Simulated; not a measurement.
**Single-point calculation of ZnSe**

ZnSe (slab, 8 atoms in the cell), computed with DFT, PBE, plane waves, PAW, no spin polarisation.

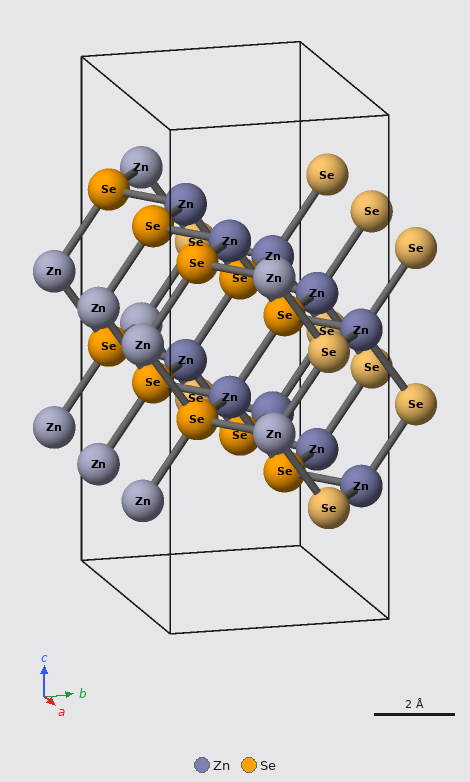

Figure 1. The structure as given in the input (ball-and-stick view of the 2 × 1 repeat of the cell, with the vacuum cut short, seen slightly off an axis; neighbours outside the cell are drawn fainter). Near neighbours in the crystal (not all of them lie inside the picture): Zn has 3 Se at 2.48 Å; Se has 3 Zn at 2.48 Å; Zn has 4 Se at 2.48 Å; Se has 4 Zn at 2.48 Å.

Summary:

- outcome: converged
- electrons treated: 112
- free energy: −35150.4039 eV
- Fermi energy: −1.037 eV
- gap on the k-point mesh: 1.14 eV
- largest force (length of the vector): 1.372 eV/Å
- hardware: 3 threads of Intel Xeon (Sapphire Rapids), 64 GiB of memory available, shared host
- wall time: 5.5 s (CPU time 15 s)
- peak memory: 0.68 GiB

Notes:

Settings chosen away from the usual ones: scf.occupations.width = null, scf.occupations.method = "tetrahedron_uncorrected", basis.ecutwfc = "250 eV". These settings are looser than, or depart from, a standard set-up, so the numbers are not reference values for this system. Warnings of the run: the cutoff is below the recommended one; the density in the vacuum is higher than it should be, so vacuum levels may be off; the exchange-correlation potential is rough where the density is thin.

Input file:
```yaml
crystal:
  lattice:
    - [4.0536314796, 0.0, 0.0]
    - [0.0, 5.7327006153, 0.0]
    - [0.0, 0.0, 22.0804]
  atoms:
    - { symbol: Zn, position: [0.0, 0.875, 0.3623112077] }
    - { symbol: Se, position: [0.5, 0.625, 0.3623112077] }
    - { symbol: Zn, position: [0.5, 0.375, 0.4541037355] }
    - { symbol: Se, position: [0.0, 0.125, 0.4541037355] }
    - { symbol: Zn, position: [0.0, 0.875, 0.5458962639] }
    - { symbol: Se, position: [0.5, 0.625, 0.5458962639] }
    - { symbol: Zn, position: [0.5, 0.375, 0.6376887923] }
    - { symbol: Se, position: [0.0, 0.125, 0.6376887923] }
kpoints:
  mp_grid: { grid: [6, 5, 1] }
scf:
  occupations: { method: tetrahedron_uncorrected }
hamiltonian:
  xc: pbe
  pseudopotentials: { kind: paw }
output:
  forces: true
  stress: true
  eigenvalues: true
  populations: true
  write_density: true
  write_potential: true
  elf: true
  volumetric_format: npy
efield:
  axis: 3
  amplitude: 0
  dipole_correction: true
basis:
  ecutwfc: "250 eV"
```

Command:
```bash
dft run input.yaml --threads 3 --pin off --max-ram 8192MiB --backend cpu --events-out ev --progress --plain --runs-dir out
```

Log:
```
Warning: basis.ecutwfc = 250 eV is below the records' recommended 420 eV, and the density's cutoff is lower with it unless basis.ecutrho_ratio is high enough to keep the records' density cutoff: compare with a run at a higher cutoff
band count auto-derived: 69 (N_el = 112.0; filled up to band 56; 68 by the electrons, moments and atoms)
Engine: dft, x86_64-unknown-linux-gnu
Pseudopotentials: kind: paw
Pseudopotential: Zn, paw, valence charge 12, recommended cutoff 420 eV (normal), Zn.paw
Pseudopotential: Se, paw, valence charge 16, recommended cutoff 420 eV (normal), Se.paw
Functional definition: PBE
  parameter kappa = 0.804
  parameter beta = 0.06672455060314922
  exchange = pbe_x(kappa = kappa, mu = beta*pi^2/3)
  correlation = pbe_c(beta = beta)
Crystal: 8 atoms, lattice volume = 513.110 Å³
Basis set: ecut = 250 eV, 4617 PW (Γ), exchange–correlation on 48×60×240 points (8 copies of the dense FFT grid, shifted against one another)
Bands: 69, of which v1, the nominal top of the filled ones, is band 56 counted from 1 (55 counted from 0)
Symmetry: 2 space group operations
k-points: 12 of 30 (time reversal used)
Non-local potential: Zn, projectors of the file, l = 0: 2, l = 1: 2, l = 2: 3, l = 3: 1
Non-local potential: Se, projectors of the file, l = 0: 2, l = 1: 2, l = 2: 3, l = 3: 1
PAW form: soft (Blöchl's): semilocal exchange-correlation on the pseudo side does not see the compensation charge
PAW one-centre angular grid: Zn, 590 points (default); XC on 64 Gauss nodes
PAW one-centre angular grid: Se, 590 points (default); XC on 64 Gauss nodes
Initial density: superposition of atomic densities (neutral atoms: chi_scale 0, normalization atom), corrected by the library's trained network
Initial wavefunctions: pseudopotential atomic-orbital guess
Functional: x = pbe(κ = 0.804, μ = 0.2195149727645171), c = pbe(β = 0.06672455060314922)
SCF iter   1: F=—  HF=-35151.175031 eV  |F-HF|=—  |Δ(HF+E_count)|=         —  Δρ=7.34e-3  dr2=1.38e-1  ethr=1.77e-3  p=-0.000 e·Å  D=-9.72e-11 V/Å  ΔV_dip=0.00 eV  dr2_dipole=3.40e-8  V_vac-E_F(+/−)=5.03/5.03 eV  ⟨swp⟩=7.2  Hψ=3548  notcnv=0  defer=20
efield: sawtooth ramp at fractional position 0.9500 (placed from the atoms, in the widest stretch of the axis that holds none; the zero of the levels goes with the place), width 0.1000; the density the first Hamiltonian is built on has a dipole p = -0.000 e·Å; the dipole correction subtracts the counter field D = -9.72e-11 V/Å, which shifts the + side's vacuum level by +0.00 eV against the − side's; the planar-averaged density in the ramp window peaks in size at 9.9e-5 e/Å³
preconditioner: auto → Resta (q_TF=auto, 2.117 Å⁻¹)  ε∞=2.8  [insulator: Δε(μ)=1.038 eV  Ē_g=10.416 eV  n_scr=90 (ndim 8)  ℏωp=13.9 eV  f_vac=0.599  ε∞_Penn≈2.8  vacuum switching on, ρ_ref=7.9e-3 e/Å³]
SCF iter   2: F=—  HF=-35150.455485 eV  |F-HF|=—  |Δ(HF+E_count)|=   7.20e-1  Δρ=1.03e-2  dr2=3.21e-1  ethr=1.24e-4  p=0.000 e·Å  D=4.29e-5 V/Å  ΔV_dip=-0.00 eV  dr2_dipole=2.21e-8  V_vac-E_F(+/−)=5.33/5.33 eV  ⟨swp⟩=3.0  Hψ=1943  notcnv=0  defer=86  κ⁻¹=1.0e0(r=1)
SCF iter   3: F=—  HF=-35150.435358 eV  |F-HF|=—  |Δ(HF+E_count)|=   2.01e-2  Δρ=7.58e-3  dr2=1.77e-1  ethr=1.24e-4  p=0.000 e·Å  D=3.14e-5 V/Å  ΔV_dip=-0.00 eV  dr2_dipole=8.79e-9  V_vac-E_F(+/−)=5.31/5.31 eV  ⟨swp⟩=1.8  Hψ=991  notcnv=0  defer=86  κ⁻¹=8.9e-4(r=2)
SCF iter   4: F=—  HF=-35150.415893 eV  |F-HF|=—  |Δ(HF+E_count)|=   1.95e-2  Δρ=4.04e-3  dr2=5.16e-2  ethr=1.24e-4  p=0.000 e·Å  D=1.72e-5 V/Å  ΔV_dip=-0.00 eV  dr2_dipole=2.86e-9  V_vac-E_F(+/−)=5.28/5.28 eV  ⟨swp⟩=2.0  Hψ=812  notcnv=0  defer=86  κ⁻¹=6.6e-4(r=3)
SCF iter   5: F=—  HF=-35150.403345 eV  |F-HF|=—  |Δ(HF+E_count)|=   1.25e-2  Δρ=5.35e-4  dr2=6.54e-4  ethr=4.61e-5  p=-0.000 e·Å  D=-1.40e-6 V/Å  ΔV_dip=0.00 eV  dr2_dipole=1.43e-10  V_vac-E_F(+/−)=5.24/5.24 eV  ⟨swp⟩=2.2  Hψ=1237  notcnv=0  defer=86  κ⁻¹=3.6e-5(r=4)
SCF iter   6: F=—  HF=-35150.403871 eV  |F-HF|=—  |Δ(HF+E_count)|=   5.26e-4  Δρ=5.35e-5  dr2=6.49e-6  ethr=5.84e-7  p=0.000 e·Å  D=1.69e-6 V/Å  ΔV_dip=-0.00 eV  dr2_dipole=1.05e-10  V_vac-E_F(+/−)=5.25/5.25 eV  ⟨swp⟩=2.2  Hψ=1444  notcnv=0  defer=86  κ⁻¹=8.8e-6(r=5)
SCF iter   7: F=—  HF=-35150.403907 eV  |F-HF|=—  |Δ(HF+E_count)|=   3.57e-5  Δρ=2.56e-5  dr2=2.50e-6  ethr=5.80e-9  p=-0.000 e·Å  D=-6.31e-7 V/Å  ΔV_dip=0.00 eV  dr2_dipole=7.93e-11  V_vac-E_F(+/−)=5.25/5.25 eV  ⟨swp⟩=3.2  Hψ=1306  notcnv=0  defer=86  κ⁻¹=1.2e-6(r=6)
SCF iter   8: F=—  HF=-35150.403898 eV  |F-HF|=—  |Δ(HF+E_count)|=   8.85e-6  Δρ=1.13e-5  dr2=4.90e-7  ethr=2.23e-9  p=0.000 e·Å  D=8.60e-7 V/Å  ΔV_dip=-0.00 eV  dr2_dipole=5.29e-11  V_vac-E_F(+/−)=5.25/5.25 eV  ⟨swp⟩=3.5  Hψ=1276  notcnv=0  defer=86  κ⁻¹=8.8e-8(r=7)
SCF iter   9: F=-35150.403903 eV  HF=-35150.403903 eV  |F-HF|=7.15e-8  |Δ(HF+E_count)|=   4.43e-6  Δρ=4.35e-6  dr2=5.29e-8  ethr=8.93e-11  p=-0.000 e·Å  D=-9.99e-7 V/Å  ΔV_dip=0.00 eV  dr2_dipole=8.59e-11  V_vac-E_F(+/−)=5.25/5.25 eV  ⟨swp⟩=14.8  Hψ=5661  notcnv=0
WARN: efield: at this solve's end the planar-averaged density reaches 1.01e-4 e/Å³ inside the ramp window [0.9047, 0.0953] (bound 1e-5 e/Å³), and -9.32e-5 e/Å³ on another of its planes; by the running means of the window's planes the mean density over a ramp is at most 1.35e-5 e/Å³, which is held to the bound (the quickstart, § The vacuum guard, A window that rings); the window's nearer edge stands 5.90 Å from this solve's nearest atom along the axis. Its work functions, free energy, forces, stress, dipole, levels and responses can be off, and this figure does not tell by how much. A short vacuum, a low `basis.ecutwfc` or `basis.ecutrho_ratio` and negative occupations (`scf.occupations.method`) can put density there. See the manual's quickstart, § The vacuum guard
SCF 1 converged in 9 iterations: F = -35150.403903 eV  dr2 = 5.29e-8
  greatest PAW one-centre occupation: 0.999 electrons in one spin orbital (limit 2), on the Se atom at site 3 (counted from 0), in its partial waves of l = 2
WARN: The output density's exchange-correlation potential varies sharply where the density is thin. Do not read a vacuum level from v_tot or v_xc, or from such a field of the output density. On a cell that repeats whose density bears no net charge and no dipole along the vacuum's axis use v_es (v_loc + v_h of the components); under efield.dipole_correction with no amplitude use v_es + v_field, which holds any external_charges[].barrier, or the levels of the report's work_function block, which leave it out; under a non-zero efield.amplitude the vacuum is tilted and has no level; on a cell that repeats and bears such a dipole with no correction it is tilted too, and efield.dipole_correction with no amplitude gives each side of its ramp a level where efield: is served; in a cell that repeats whose density bears a net charge (total_charge, or a fill off its count) it is curved and has none; of a slab under crystal.periodic whose density bears no net charge use v_es, which has a level on each side, short of where the two are joined; of another it falls or rises all the way out and has none; of a slab beside external_charges read slab_vacuum_level instead, which it has where they leave it neutral. The grid or the basis barely resolves most such structure, and the values can differ between equally converged runs; as a rule a tighter scf.convergence.dr2_threshold does not remove it. Where the density itself ripples (under the LDA too) a higher basis.ecutwfc lessens it. The files hold the spikes' plane waves up to the density's cutoff. Files: v_tot_of_output_density and the like, and their columns of v_z.tsv (output.write_potential); v_xc_of_output_density and the like, and their columns of v_comp_z.tsv (output.write_potential_components). Measured: with its Gaussian average of σ = 0.25 Å subtracted twice, the exchange-correlation potential is over 0.1 eV at 21330 of the grid points where the equally averaged density (valence and model cores) is under 1e-3 e/Å³, and 1.09 eV at the most among them, at an averaged density of 5.4e-6 e/Å³. The input density's (outcome.potential() and, of a run that writes arrays, v_tot and v_xc) is over 0.1 eV, so measured, at 20769 points of its own thin density, 1.10 eV at the most. See output.write_potential in the manual, Limitations
SCF converged after 9 iterations
Stability not checked: this state was not tested for a lower state beside it, because the mixer in use, unlike msr1, does not test its closes by its own steps (another_mixer; see scf.mixing.algorithm and scf.lower_state_search)
Free energy (F): -35150.403903 eV
Harris-Foulkes:  -35150.403903 eV  (|F-HF|=7.15e-8)
Internal energy: -35150.403903 eV  (E = F + TS)
E sigma→0 (E₀):  -35150.403903 eV
Fermi energy:    -1.036901 eV
Dipole field:    D = 0.000007 V/Å  (p = 0.000019 e·Å, saw-weighted, corrected)
Work function:   Φ+ = 5.2460 eV   Φ− = 5.2461 eV
Levels:          The Fermi level and band energies are counted from a zero that moves with the ramp; work functions are not
Vacuum region:   at the solve's end the planar-averaged density reaches 1.01e-4 e/Å³ inside the ramp window [0.9047, 0.0953] (bound 1e-5 e/Å³), and -9.32e-5 e/Å³ on another of its planes; by the running means of the window's planes the mean density over a ramp is at most 1.35e-5 e/Å³, which is held to the bound (the quickstart, § The vacuum guard, A window that rings)
--- Per-component energies (eV) ---
  E_band       = -2433.429562
  E_kinetic    = 999.421942
  E_local      = -91995.822409  (includes V_loc(G=0)·N_el)
  E_nonlocal   = 176.382895
  E_hartree    = 44952.368489
  E_xc         = -960.071092
  E_vxc        = -592.719205  (∫ρ·V_xc dr)
  E_paw        = -15054.325827  (= ΣΔE_a)
  E_vpaw       = -925.191012  (= ΣTr[D̂ρ^β])
  E_aug_tail   = -0.217838  (compensation charges beyond the density's cutoff)
  E_efield     = 0.000000  (sawtooth field / dipole correction)
  E_vefield    = 0.000000  (∫n·V_field dr)
  E_ewald      = 26731.859937
  E_smearing   = -0.000000  (= −TS)
  E_closure    = -0.000000  (closes the sum)
  Σ components = -35150.403903   (vs F -35150.403903, Δ=0.00e0)
--- Forces (eV/Å), atoms counted from 1 ---
  atom   1  Zn     0.00000000    -0.94036256     0.99873002
  atom   2  Se     0.00000000     0.47598093    -0.81467000
  atom   3  Zn     0.00000000     0.09179221    -0.08027655
  atom   4  Se     0.00000000     0.37260621    -0.43789991
  atom   5  Zn     0.00000000     0.09179191     0.08028757
  atom   6  Se     0.00000000     0.37260628     0.43788619
  atom   7  Zn     0.00000000    -0.94036903    -0.99872599
  atom   8  Se     0.00000000     0.47597955     0.81466408
  max |Σ_I F_I| component: 2.55e-5 eV/Å
--- Stress (GPa, compression-positive) ---
       -0.573351       0.000000       0.000000
        0.000000      -0.535704      -0.000005
        0.000000      -0.000005      -0.003477
  P = ⅓ Tr σ = -0.3708 GPa (-3.708 kbar)
--- Band table (eV; the first three rows and the last of 12) ---
  k-point 0: bands = ["-48.6587", "-48.6510", "-48.6500", "-48.6474", "-48.6472", "-48.6427", "-48.6398", "-48.6377", "-48.6298", "-48.6255", "-48.1934", "-48.1922", "-48.1879", "-48.1862", "-48.1040", "-48.1037", "-48.0865", "-48.0839", "-48.0635", "-48.0631", "-13.8304", "-13.3327", "-12.7622", "-12.7299", "-8.1545", "-8.1338", "-8.1326", "-8.1284", "-8.1102", "-8.1065", "-8.0614", "-8.0557", "-8.0503", "-8.0001", "-7.9915", "-7.9513", "-7.9467", "-7.9386", "-7.9095", "-7.8330", "-7.8287", "-7.8253", "-7.7462", "-7.6741", "-5.4614", "-4.9393", "-3.9777", "-3.4973", "-2.9289", "-2.7616", "-2.4821", "-2.0190", "-1.4276", "-1.4132", "-1.3020", "-1.0369", "0.0999", "1.1646", "2.5571", "2.7434", "3.2017", "3.4902", "3.7609", "3.8178", "4.7004", "4.7453", "5.2498", "5.3090", "5.3275"]
  k-point 1: bands = ["-48.6541", "-48.6520", "-48.6494", "-48.6476", "-48.6456", "-48.6436", "-48.6344", "-48.6333", "-48.6301", "-48.6286", "-48.1906", "-48.1895", "-48.1879", "-48.1855", "-48.1028", "-48.1027", "-48.0855", "-48.0850", "-48.0616", "-48.0613", "-13.7680", "-13.3441", "-12.7993", "-12.7512", "-8.1433", "-8.1397", "-8.1275", "-8.1229", "-8.1111", "-8.0973", "-8.0561", "-8.0512", "-8.0510", "-8.0036", "-7.9896", "-7.9529", "-7.9399", "-7.9390", "-7.8973", "-7.8335", "-7.8306", "-7.8249", "-7.7438", "-7.7219", "-5.3044", "-5.1577", "-4.2815", "-3.0824", "-2.8348", "-2.6300", "-2.5909", "-1.9576", "-1.4919", "-1.3554", "-1.2924", "-1.2344", "0.6263", "1.0432", "2.4178", "2.6903", "2.9846", "3.4447", "3.7380", "3.9633", "4.8537", "4.8979", "5.3228", "5.5052", "5.5052"]
  k-point 2: bands = ["-48.6553", "-48.6535", "-48.6510", "-48.6495", "-48.6483", "-48.6480", "-48.6374", "-48.6349", "-48.6318", "-48.6290", "-48.1922", "-48.1909", "-48.1905", "-48.1902", "-48.1019", "-48.1018", "-48.0887", "-48.0880", "-48.0648", "-48.0633", "-13.6062", "-13.4299", "-12.8376", "-12.8037", "-8.1438", "-8.1399", "-8.1391", "-8.1269", "-8.1001", "-8.0960", "-8.0601", "-8.0557", "-8.0538", "-8.0330", "-7.9866", "-7.9621", "-7.9587", "-7.9555", "-7.8570", "-7.8326", "-7.8324", "-7.8282", "-7.7936", "-7.7756", "-5.3253", "-5.2246", "-4.3006", "-3.6590", "-2.3110", "-2.2786", "-2.1366", "-1.8985", "-1.5903", "-1.5058", "-1.4566", "-1.3267", "1.0298", "1.0331", "2.3599", "2.4256", "3.0857", "3.2082", "4.0531", "4.4074", "4.6537", "5.2258", "5.3532", "5.4553", "5.5924"]
  k-point 11: bands = ["-48.6548", "-48.6548", "-48.6491", "-48.6491", "-48.6476", "-48.6476", "-48.6346", "-48.6346", "-48.6292", "-48.6292", "-48.1918", "-48.1918", "-48.1895", "-48.1895", "-48.0990", "-48.0990", "-48.0881", "-48.0881", "-48.0636", "-48.0636", "-13.2568", "-13.2568", "-12.5590", "-12.5589", "-8.1281", "-8.1280", "-8.0953", "-8.0953", "-8.0523", "-8.0523", "-8.0109", "-8.0109", "-8.0041", "-8.0041", "-7.9508", "-7.9508", "-7.8724", "-7.8724", "-7.8184", "-7.8184", "-7.7400", "-7.7400", "-7.6308", "-7.6308", "-5.6658", "-5.6658", "-5.1669", "-5.1668", "-3.3002", "-3.3002", "-2.8984", "-2.8984", "-2.1945", "-2.1945", "-1.5441", "-1.5441", "1.1040", "1.1040", "3.1611", "3.1611", "4.1710", "4.1710", "4.8700", "4.8700", "5.7210", "5.7210", "5.9080", "5.9080", "6.5171"]
--- Löwdin populations: 8 sites ---
  site symbol       q [e]
     0     Zn     10.8382
     1     Se     17.0136
     2     Zn     10.7710
     3     Se     17.0072
     4     Zn     10.7710
     5     Se     17.0072
     6     Zn     10.8381
     7     Se     17.0136
  spilling = 0.006608 (of n_electrons = 112.000000)
```

File populations.tsv:
```
# site	symbol	l	j	q
# orbitals = lowdin
# n_electrons = 112.000000
# spilling = 0.006608
0	Zn	0_4S	-	0.852753
0	Zn	2_3D	-	9.985397
1	Se	0_4S	-	1.920703
1	Se	1_4P	-	5.094570
1	Se	2_3D	-	9.998314
2	Zn	0_4S	-	0.788101
2	Zn	2_3D	-	9.982911
3	Se	0_4S	-	1.899623
3	Se	1_4P	-	5.109247
3	Se	2_3D	-	9.998347
4	Zn	0_4S	-	0.788101
4	Zn	2_3D	-	9.982911
5	Se	0_4S	-	1.899623
5	Se	1_4P	-	5.109248
5	Se	2_3D	-	9.998347
6	Zn	0_4S	-	0.852752
6	Zn	2_3D	-	9.985397
7	Se	0_4S	-	1.920703
7	Se	1_4P	-	5.094568
7	Se	2_3D	-	9.998314
```

File rho_z.tsv:
```
# z_ang	rho[e/angstrom^3]
# format = dft-planar-average/11
# lattice	4.053631480	0.000000000	0.000000000
# lattice	0.000000000	5.732700615	0.000000000
# lattice	0.000000000	0.000000000	22.080400000
# sites	8
# site	30	0.000000000	5.016113038	7.999976390
# site	34	2.026815740	3.582937885	7.999976390
# site	30	2.026815740	2.149762731	10.026792121
# site	34	0.000000000	0.716587577	10.026792121
# site	30	0.000000000	5.016113038	12.053607865
# site	34	2.026815740	3.582937885	12.053607865
# site	30	2.026815740	2.149762731	14.080423610
# site	34	0.000000000	0.716587577	14.080423610
0.000000	-9.321333e-5
0.184003	1.008265e-4
0.368007	-8.872269e-5
0.552010	9.182209e-5
0.736013	-7.530437e-5
0.920017	7.498861e-5
1.104020	-5.484272e-5
1.288023	5.151773e-5
1.472027	-2.829353e-5
1.656030	2.267777e-5
1.840033	2.398298e-6
2.024037	-8.293983e-6
2.208040	3.442394e-5
2.392043	-3.937522e-5
2.576047	6.543471e-5
2.760050	-6.737173e-5
2.944053	9.389347e-5
3.128057	-9.065018e-5
3.312060	1.182436e-4
3.496063	-1.043827e-4
3.680067	1.388119e-4
3.864070	-1.046361e-4
4.048073	1.606303e-4
4.232077	-7.778320e-5
4.416080	2.020654e-4
4.600083	8.379413e-8
4.784087	3.040844e-4
4.968090	2.155788e-4
5.152093	6.079798e-4
5.336097	7.623507e-4
5.520100	1.437574e-3
5.704103	2.266340e-3
5.888107	3.864068e-3
6.072110	6.340857e-3
6.256113	1.055271e-2
6.440117	1.788942e-2
6.624120	2.980751e-2
6.808123	4.920432e-2
6.992127	8.008549e-2
7.176130	1.306126e-1
7.360133	2.204448e-1
7.544137	4.267631e-1
7.728140	8.886891e-1
7.912143	1.442868e0
8.096147	1.427066e0
8.280150	8.680241e-1
8.464153	4.285061e-1
8.648157	2.467877e-1
8.832160	1.839953e-1
9.016163	1.672499e-1
9.200167	1.847267e-1
9.384170	2.500015e-1
9.568173	4.382617e-1
9.752177	8.879919e-1
9.936180	1.442207e0
10.120183	1.436814e0
10.304187	8.792756e-1
10.488190	4.336144e-1
10.672193	2.464559e-1
10.856197	1.810476e-1
11.040200	1.629879e-1
11.224203	1.810475e-1
11.408207	2.464559e-1
11.592210	4.336144e-1
11.776213	8.792756e-1
11.960217	1.436814e0
12.144220	1.442207e0
12.328223	8.879918e-1
12.512227	4.382617e-1
12.696230	2.500015e-1
12.880233	1.847267e-1
13.064237	1.672499e-1
13.248240	1.839953e-1
13.432243	2.467878e-1
13.616247	4.285062e-1
13.800250	8.680241e-1
13.984253	1.427066e0
14.168257	1.442868e0
14.352260	8.886891e-1
14.536263	4.267631e-1
14.720267	2.204448e-1
14.904270	1.306126e-1
15.088273	8.008551e-2
15.272277	4.920433e-2
15.456280	2.980752e-2
15.640283	1.788942e-2
15.824287	1.055271e-2
16.008290	6.340858e-3
16.192293	3.864069e-3
16.376297	2.266342e-3
16.560300	1.437575e-3
16.744303	7.623518e-4
16.928307	6.079803e-4
17.112310	2.155795e-4
17.296313	3.040845e-4
17.480317	8.396186e-8
17.664320	2.020655e-4
17.848323	-7.778316e-5
18.032327	1.606304e-4
18.216330	-1.046362e-4
18.400333	1.388120e-4
18.584337	-1.043828e-4
18.768340	1.182437e-4
18.952343	-9.065029e-5
19.136347	9.389352e-5
19.320350	-6.737174e-5
19.504353	6.543474e-5
19.688357	-3.937526e-5
19.872360	3.442394e-5
20.056363	-8.293953e-6
20.240367	2.398262e-6
20.424370	2.267777e-5
20.608373	-2.829355e-5
20.792377	5.151784e-5
20.976380	-5.484269e-5
21.160383	7.498856e-5
21.344387	-7.530442e-5
21.528390	9.182207e-5
21.712393	-8.872269e-5
21.896397	1.008265e-4
```
